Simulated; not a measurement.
**Run report: WH2O2F5, molecular dynamics (part 1 of 3)**

WH2O2F5, multiplicity 2, computed with UKS PBE/def2-SVP.

It belongs to a series of runs on one base structure; here: dynamics from the highest image of the converged band. Figures and captions count atoms from 1; the log counts them from 0 in places.

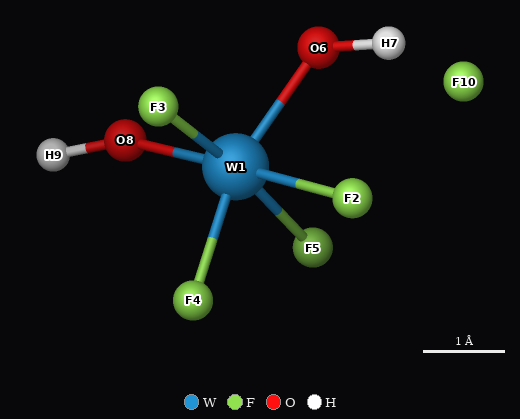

Fig. 1: The starting structure (ball-and-stick view, seen at a tilt; atoms are numbered from 1 in the order of the input). Sticks mark near contacts. Bond lengths as drawn: F–W 1.88 to 2.01 Å, H–O 0.97 to 1.05 Å and O–W 1.83 to 1.85 Å.

**Results in brief**

- outcome: finished
- mean temperature over the second half: 163 K
- trajectory: 200 steps, 100 fs
- ensemble: nve
- temperature in the input: 300.0 K
- time step: 0.5 fs
- potential energy (last step): −19511.9277 eV
- mean-field energy (last step): −19511.9277 eV
- ⟨S²⟩ (last step): 0.752
- largest force (length of the vector) (last step): 0.768 eV/Å
- hardware: 4 threads of Arm Neoverse V2, 24 GiB of memory available, shared host
- wall time: 11 min (CPU time 44 min)
- peak memory: 0.29 GiB

So short a trajectory is not equilibrated.

**The input**
```yaml
crystal:
  periodic: [false, false, false]
  atoms:
    - { symbol: W, position_ang: [0.073702, 0.110118, -0.055296] }
    - { symbol: F, position_ang: [0.049115, 0.426974, 1.934423] }
    - { symbol: F, position_ang: [1.940994, 0.304249, 0.039262] }
    - { symbol: F, position_ang: [0.018625, 1.995944, 0.061202] }
    - { symbol: F, position_ang: [-1.801503, 0.199301, -0.031705] }
    - { symbol: O, position_ang: [0.105865, -1.622062, 0.525283] }
    - { symbol: H, position_ang: [0.07969, -1.766015, 1.564348] }
    - { symbol: O, position_ang: [0.129352, -0.12464, -1.884785] }
    - { symbol: H, position_ang: [0.285334, 0.226921, -2.777875] }
    - { symbol: F, position_ang: [0.028226, -1.325492, 2.920344] }
magnetization:
  spin_polarized: true
  initial_magnetization: 1
basis:
  gaussian: { orbitals: def2-SVP }
hamiltonian:
  xc: pbe
md:
  timestep: 0.5
  n_steps: 200
  ensemble: nve
  temperature: 300.0
  initial_velocities: maxwell_boltzmann
  seed: 6602
```

Command:
```bash
dft run input.yaml --threads 4 --pin off --max-ram 5120MiB --backend cpu --events-out ev --progress --plain --runs-dir out
```

**What the program printed**
```
Engine: dft, aarch64-unknown-linux-gnu
Functional definition: PBE
  parameter kappa = 0.804
  parameter beta = 0.06672455060314922
  exchange = pbe_x(kappa = kappa, mu = beta*pi^2/3)
  correlation = pbe_c(beta = beta)
1449 factors; their error is unknown
mean field evaluation 1: about -19492.8927 eV, gradient 7.4e1 eV
mean field evaluation 2: about -19201.1757 eV, gradient 2.4e2 eV
mean field evaluation 4: about -19507.6752 eV, gradient 3.4e1 eV
mean field evaluation 8: about -19512.0648 eV, gradient 3.3e0 eV
mean field evaluation 16: about -19512.0319 eV, gradient 7.5e-2 eV
mean field evaluation 32: about -19509.5195 eV, gradient 6.5e0 eV
mean field -19512.03192727 eV, -717.0539475969 hartree, gradient 7.1e-5 eV, S^2 0.751836; 4 other end points of the search recorded, 0 dependent functions left out
the calculation of the forces begins
reference -19512.03200010 eV, -717.0539502735 hartree; 39, 38 occupied and 101, 102 virtual orbitals, 1449 factors
md step     0: t =     0.00 fs  T =   300.0 K  F+E_penalty+E_count = -19512.03192727 eV  E_kin = 0.310224 eV  conserved = -19511.72170327 eV  (120 SCF iters)
these checks for a lower state are left out or cut short: starts, cluster_reference, orbital_swaps, neighbouring_geometries, increment
1449 factors; their error is unknown
mean field -19512.03057094 eV, -717.0538977526 hartree, gradient 2.4e-5 eV, S^2 0.751831; 0 other end points of the search recorded, 0 dependent functions left out
the calculation of the forces begins
reference -19512.03064376 eV, -717.0539004289 hartree; 39, 38 occupied and 101, 102 virtual orbitals, 1449 factors
md step     1: t =     0.50 fs  T =   298.7 K  F+E_penalty+E_count = -19512.03057094 eV  E_kin = 0.308892 eV  conserved = -19511.72167941 eV  (41 SCF iters)
[... from here on the SCF iterations and repeated set-up lines of each step are left out, up to the last step ...]
md step     2: t =     1.00 fs  T =   295.1 K  F+E_penalty+E_count = -19512.02677226 eV  E_kin = 0.305149 eV  conserved = -19511.72162336 eV  (41 SCF iters)
md step     3: t =     1.50 fs  T =   290.0 K  F+E_penalty+E_count = -19512.02139524 eV  E_kin = 0.299835 eV  conserved = -19511.72156010 eV  (41 SCF iters)
md step     4: t =     2.00 fs  T =   284.2 K  F+E_penalty+E_count = -19512.01542329 eV  E_kin = 0.293909 eV  conserved = -19511.72151440 eV  (41 SCF iters)
md step     5: t =     2.50 fs  T =   278.6 K  F+E_penalty+E_count = -19512.00956924 eV  E_kin = 0.288067 eV  conserved = -19511.72150195 eV  (42 SCF iters)
md step     6: t =     3.00 fs  T =   273.2 K  F+E_penalty+E_count = -19512.00402486 eV  E_kin = 0.282500 eV  conserved = -19511.72152517 eV  (40 SCF iters)
md step     7: t =     3.50 fs  T =   267.7 K  F+E_penalty+E_count = -19511.99842546 eV  E_kin = 0.276853 eV  conserved = -19511.72157198 eV  (41 SCF iters)
md step     8: t =     4.00 fs  T =   261.5 K  F+E_penalty+E_count = -19511.99204163 eV  E_kin = 0.270422 eV  conserved = -19511.72161967 eV  (40 SCF iters)
md step     9: t =     4.50 fs  T =   253.8 K  F+E_penalty+E_count = -19511.98413707 eV  E_kin = 0.262494 eV  conserved = -19511.72164290 eV  (42 SCF iters)
md step    10: t =     5.00 fs  T =   244.4 K  F+E_penalty+E_count = -19511.97436259 eV  E_kin = 0.252737 eV  conserved = -19511.72162531 eV  (41 SCF iters)
md step    11: t =     5.50 fs  T =   233.5 K  F+E_penalty+E_count = -19511.96300431 eV  E_kin = 0.241435 eV  conserved = -19511.72156964 eV  (41 SCF iters)
md step    12: t =     6.00 fs  T =   221.9 K  F+E_penalty+E_count = -19511.95092939 eV  E_kin = 0.229429 eV  conserved = -19511.72150056 eV  (42 SCF iters)
md step    13: t =     6.50 fs  T =   210.6 K  F+E_penalty+E_count = -19511.93920463 eV  E_kin = 0.217752 eV  conserved = -19511.72145235 eV  (42 SCF iters)
md step    14: t =     7.00 fs  T =   200.3 K  F+E_penalty+E_count = -19511.92857515 eV  E_kin = 0.207127 eV  conserved = -19511.72144808 eV  (42 SCF iters)
md step    15: t =     7.50 fs  T =   191.1 K  F+E_penalty+E_count = -19511.91911629 eV  E_kin = 0.197632 eV  conserved = -19511.72148420 eV  (42 SCF iters)
md step    16: t =     8.00 fs  T =   182.5 K  F+E_penalty+E_count = -19511.91028496 eV  E_kin = 0.188751 eV  conserved = -19511.72153368 eV  (42 SCF iters)
md step    17: t =     8.50 fs  T =   173.8 K  F+E_penalty+E_count = -19511.90132788 eV  E_kin = 0.179764 eV  conserved = -19511.72156422 eV  (41 SCF iters)
md step    18: t =     9.00 fs  T =   164.6 K  F+E_penalty+E_count = -19511.89177476 eV  E_kin = 0.170217 eV  conserved = -19511.72155749 eV  (41 SCF iters)
md step    19: t =     9.50 fs  T =   154.9 K  F+E_penalty+E_count = -19511.88172574 eV  E_kin = 0.160209 eV  conserved = -19511.72151665 eV  (41 SCF iters)
md step    20: t =    10.00 fs  T =   145.4 K  F+E_penalty+E_count = -19511.87181083 eV  E_kin = 0.150350 eV  conserved = -19511.72146093 eV  (41 SCF iters)
md step    21: t =    10.50 fs  T =   136.8 K  F+E_penalty+E_count = -19511.86289457 eV  E_kin = 0.141480 eV  conserved = -19511.72141505 eV  (41 SCF iters)
md step    22: t =    11.00 fs  T =   129.9 K  F+E_penalty+E_count = -19511.85569452 eV  E_kin = 0.134297 eV  conserved = -19511.72139770 eV  (41 SCF iters)
md step    23: t =    11.50 fs  T =   124.8 K  F+E_penalty+E_count = -19511.85048250 eV  E_kin = 0.129066 eV  conserved = -19511.72141603 eV  (41 SCF iters)
md step    24: t =    12.00 fs  T =   121.4 K  F+E_penalty+E_count = -19511.84697158 eV  E_kin = 0.125508 eV  conserved = -19511.72146330 eV  (42 SCF iters)
md step    25: t =    12.50 fs  T =   118.9 K  F+E_penalty+E_count = -19511.84442593 eV  E_kin = 0.122906 eV  conserved = -19511.72152017 eV  (41 SCF iters)
md step    26: t =    13.00 fs  T =   116.4 K  F+E_penalty+E_count = -19511.84196512 eV  E_kin = 0.120404 eV  conserved = -19511.72156139 eV  (41 SCF iters)
md step    27: t =    13.50 fs  T =   113.5 K  F+E_penalty+E_count = -19511.83896092 eV  E_kin = 0.117396 eV  conserved = -19511.72156523 eV  (41 SCF iters)
md step    28: t =    14.00 fs  T =   110.1 K  F+E_penalty+E_count = -19511.83536708 eV  E_kin = 0.113841 eV  conserved = -19511.72152611 eV  (41 SCF iters)
md step    29: t =    14.50 fs  T =   106.7 K  F+E_penalty+E_count = -19511.83179839 eV  E_kin = 0.110337 eV  conserved = -19511.72146092 eV  (40 SCF iters)
md step    30: t =    15.00 fs  T =   104.3 K  F+E_penalty+E_count = -19511.82926283 eV  E_kin = 0.107859 eV  conserved = -19511.72140376 eV  (41 SCF iters)
md step    31: t =    15.50 fs  T =   103.7 K  F+E_penalty+E_count = -19511.82863715 eV  E_kin = 0.107250 eV  conserved = -19511.72138744 eV  (40 SCF iters)
md step    32: t =    16.00 fs  T =   105.2 K  F+E_penalty+E_count = -19511.83016977 eV  E_kin = 0.108747 eV  conserved = -19511.72142249 eV  (41 SCF iters)
md step    33: t =    16.50 fs  T =   108.1 K  F+E_penalty+E_count = -19511.83332084 eV  E_kin = 0.111830 eV  conserved = -19511.72149044 eV  (42 SCF iters)
md step    34: t =    17.00 fs  T =   111.7 K  F+E_penalty+E_count = -19511.83704179 eV  E_kin = 0.115486 eV  conserved = -19511.72155623 eV  (42 SCF iters)
md step    35: t =    17.50 fs  T =   114.8 K  F+E_penalty+E_count = -19511.84030898 eV  E_kin = 0.118719 eV  conserved = -19511.72158993 eV  (42 SCF iters)
md step    36: t =    18.00 fs  T =   117.0 K  F+E_penalty+E_count = -19511.84258702 eV  E_kin = 0.121005 eV  conserved = -19511.72158170 eV  (41 SCF iters)
md step    37: t =    18.50 fs  T =   118.4 K  F+E_penalty+E_count = -19511.84399027 eV  E_kin = 0.122448 eV  conserved = -19511.72154259 eV  (42 SCF iters)
md step    38: t =    19.00 fs  T =   119.5 K  F+E_penalty+E_count = -19511.84511917 eV  E_kin = 0.123624 eV  conserved = -19511.72149565 eV  (43 SCF iters)
md step    39: t =    19.50 fs  T =   121.1 K  F+E_penalty+E_count = -19511.84670514 eV  E_kin = 0.125241 eV  conserved = -19511.72146409 eV  (42 SCF iters)
md step    40: t =    20.00 fs  T =   123.6 K  F+E_penalty+E_count = -19511.84924487 eV  E_kin = 0.127782 eV  conserved = -19511.72146262 eV  (42 SCF iters)
md step    41: t =    20.50 fs  T =   126.9 K  F+E_penalty+E_count = -19511.85276643 eV  E_kin = 0.131274 eV  conserved = -19511.72149285 eV  (42 SCF iters)
md step    42: t =    21.00 fs  T =   130.8 K  F+E_penalty+E_count = -19511.85680379 eV  E_kin = 0.135261 eV  conserved = -19511.72154266 eV  (40 SCF iters)
md step    43: t =    21.50 fs  T =   134.4 K  F+E_penalty+E_count = -19511.86058892 eV  E_kin = 0.138999 eV  conserved = -19511.72159019 eV  (41 SCF iters)
md step    44: t =    22.00 fs  T =   137.1 K  F+E_penalty+E_count = -19511.86339904 eV  E_kin = 0.141788 eV  conserved = -19511.72161138 eV  (42 SCF iters)
md step    45: t =    22.50 fs  T =   138.6 K  F+E_penalty+E_count = -19511.86492726 eV  E_kin = 0.143335 eV  conserved = -19511.72159218 eV  (42 SCF iters)
md step    46: t =    23.00 fs  T =   139.2 K  F+E_penalty+E_count = -19511.86549101 eV  E_kin = 0.143952 eV  conserved = -19511.72153879 eV  (40 SCF iters)
md step    47: t =    23.50 fs  T =   139.7 K  F+E_penalty+E_count = -19511.86592481 eV  E_kin = 0.144446 eV  conserved = -19511.72147892 eV  (41 SCF iters)
md step    48: t =    24.00 fs  T =   140.9 K  F+E_penalty+E_count = -19511.86715150 eV  E_kin = 0.145704 eV  conserved = -19511.72144793 eV  (41 SCF iters)
md step    49: t =    24.50 fs  T =   143.3 K  F+E_penalty+E_count = -19511.86964434 eV  E_kin = 0.148178 eV  conserved = -19511.72146660 eV  (42 SCF iters)
md step    50: t =    25.00 fs  T =   146.6 K  F+E_penalty+E_count = -19511.87311261 eV  E_kin = 0.151586 eV  conserved = -19511.72152679 eV  (42 SCF iters)
md step    51: t =    25.50 fs  T =   149.9 K  F+E_penalty+E_count = -19511.87662609 eV  E_kin = 0.155030 eV  conserved = -19511.72159639 eV  (42 SCF iters)
md step    52: t =    26.00 fs  T =   152.3 K  F+E_penalty+E_count = -19511.87910367 eV  E_kin = 0.157464 eV  conserved = -19511.72164016 eV  (42 SCF iters)
md step    53: t =    26.50 fs  T =   153.0 K  F+E_penalty+E_count = -19511.87985874 eV  E_kin = 0.158220 eV  conserved = -19511.72163879 eV  (42 SCF iters)
md step    54: t =    27.00 fs  T =   152.1 K  F+E_penalty+E_count = -19511.87890163 eV  E_kin = 0.157306 eV  conserved = -19511.72159611 eV  (42 SCF iters)
md step    55: t =    27.50 fs  T =   150.2 K  F+E_penalty+E_count = -19511.87688637 eV  E_kin = 0.155353 eV  conserved = -19511.72153360 eV  (42 SCF iters)
md step    56: t =    28.00 fs  T =   148.3 K  F+E_penalty+E_count = -19511.87478670 eV  E_kin = 0.153309 eV  conserved = -19511.72147722 eV  (135 SCF iters)
md step    57: t =    28.50 fs  T =   147.0 K  F+E_penalty+E_count = -19511.87348630 eV  E_kin = 0.152038 eV  conserved = -19511.72144785 eV  (42 SCF iters)
md step    58: t =    29.00 fs  T =   147.0 K  F+E_penalty+E_count = -19511.87344752 eV  E_kin = 0.151993 eV  conserved = -19511.72145446 eV  (41 SCF iters)
md step    59: t =    29.50 fs  T =   148.0 K  F+E_penalty+E_count = -19511.87456768 eV  E_kin = 0.153076 eV  conserved = -19511.72149189 eV  (41 SCF iters)
md step    60: t =    30.00 fs  T =   149.6 K  F+E_penalty+E_count = -19511.87626253 eV  E_kin = 0.154720 eV  conserved = -19511.72154217 eV  (39 SCF iters)
md step    61: t =    30.50 fs  T =   151.0 K  F+E_penalty+E_count = -19511.87775079 eV  E_kin = 0.156170 eV  conserved = -19511.72158065 eV  (40 SCF iters)
md step    62: t =    31.00 fs  T =   151.7 K  F+E_penalty+E_count = -19511.87843951 eV  E_kin = 0.156853 eV  conserved = -19511.72158657 eV  (40 SCF iters)
md step    63: t =    31.50 fs  T =   151.5 K  F+E_penalty+E_count = -19511.87824106 eV  E_kin = 0.156686 eV  conserved = -19511.72155515 eV  (40 SCF iters)
md step    64: t =    32.00 fs  T =   151.0 K  F+E_penalty+E_count = -19511.87763806 eV  E_kin = 0.156134 eV  conserved = -19511.72150381 eV  (40 SCF iters)
md step    65: t =    32.50 fs  T =   150.8 K  F+E_penalty+E_count = -19511.87741055 eV  E_kin = 0.155946 eV  conserved = -19511.72146478 eV  (40 SCF iters)
md step    66: t =    33.00 fs  T =   151.5 K  F+E_penalty+E_count = -19511.87814491 eV  E_kin = 0.156679 eV  conserved = -19511.72146557 eV  (39 SCF iters)
md step    67: t =    33.50 fs  T =   153.1 K  F+E_penalty+E_count = -19511.87982370 eV  E_kin = 0.158315 eV  conserved = -19511.72150902 eV  (39 SCF iters)
md step    68: t =    34.00 fs  T =   154.9 K  F+E_penalty+E_count = -19511.88178271 eV  E_kin = 0.160211 eV  conserved = -19511.72157129 eV  (40 SCF iters)
md step    69: t =    34.50 fs  T =   156.1 K  F+E_penalty+E_count = -19511.88307297 eV  E_kin = 0.161455 eV  conserved = -19511.72161749 eV  (40 SCF iters)
md step    70: t =    35.00 fs  T =   156.0 K  F+E_penalty+E_count = -19511.88299111 eV  E_kin = 0.161368 eV  conserved = -19511.72162346 eV  (39 SCF iters)
md step    71: t =    35.50 fs  T =   154.6 K  F+E_penalty+E_count = -19511.88145249 eV  E_kin = 0.159865 eV  conserved = -19511.72158782 eV  (37 SCF iters)
md step    72: t =    36.00 fs  T =   152.3 K  F+E_penalty+E_count = -19511.87902187 eV  E_kin = 0.157494 eV  conserved = -19511.72152833 eV  (39 SCF iters)
md step    73: t =    36.50 fs  T =   150.1 K  F+E_penalty+E_count = -19511.87663761 eV  E_kin = 0.155166 eV  conserved = -19511.72147162 eV  (40 SCF iters)
md step    74: t =    37.00 fs  T =   148.7 K  F+E_penalty+E_count = -19511.87519551 eV  E_kin = 0.153754 eV  conserved = -19511.72144114 eV  (38 SCF iters)
md step    75: t =    37.50 fs  T =   148.7 K  F+E_penalty+E_count = -19511.87517907 eV  E_kin = 0.153730 eV  conserved = -19511.72144861 eV  (40 SCF iters)
md step    76: t =    38.00 fs  T =   149.9 K  F+E_penalty+E_count = -19511.87646831 eV  E_kin = 0.154977 eV  conserved = -19511.72149128 eV  (40 SCF iters)
md step    77: t =    38.50 fs  T =   151.7 K  F+E_penalty+E_count = -19511.87838200 eV  E_kin = 0.156829 eV  conserved = -19511.72155278 eV  (38 SCF iters)
md step    78: t =    39.00 fs  T =   153.1 K  F+E_penalty+E_count = -19511.87993977 eV  E_kin = 0.158332 eV  conserved = -19511.72160775 eV  (39 SCF iters)
md step    79: t =    39.50 fs  T =   153.4 K  F+E_penalty+E_count = -19511.88026139 eV  E_kin = 0.158630 eV  conserved = -19511.72163165 eV  (38 SCF iters)
md step    80: t =    40.00 fs  T =   152.2 K  F+E_penalty+E_count = -19511.87894934 eV  E_kin = 0.157337 eV  conserved = -19511.72161233 eV  (38 SCF iters)
md step    81: t =    40.50 fs  T =   149.6 K  F+E_penalty+E_count = -19511.87627145 eV  E_kin = 0.154712 eV  conserved = -19511.72155928 eV  (40 SCF iters)
md step    82: t =    41.00 fs  T =   146.5 K  F+E_penalty+E_count = -19511.87301390 eV  E_kin = 0.151513 eV  conserved = -19511.72150116 eV  (39 SCF iters)
md step    83: t =    41.50 fs  T =   143.7 K  F+E_penalty+E_count = -19511.87004638 eV  E_kin = 0.148577 eV  conserved = -19511.72146980 eV  (39 SCF iters)
md step    84: t =    42.00 fs  T =   141.5 K  F+E_penalty+E_count = -19511.86784064 eV  E_kin = 0.146360 eV  conserved = -19511.72148050 eV  (39 SCF iters)
md step    85: t =    42.50 fs  T =   140.0 K  F+E_penalty+E_count = -19511.86624351 eV  E_kin = 0.144722 eV  conserved = -19511.72152168 eV  (39 SCF iters)
```
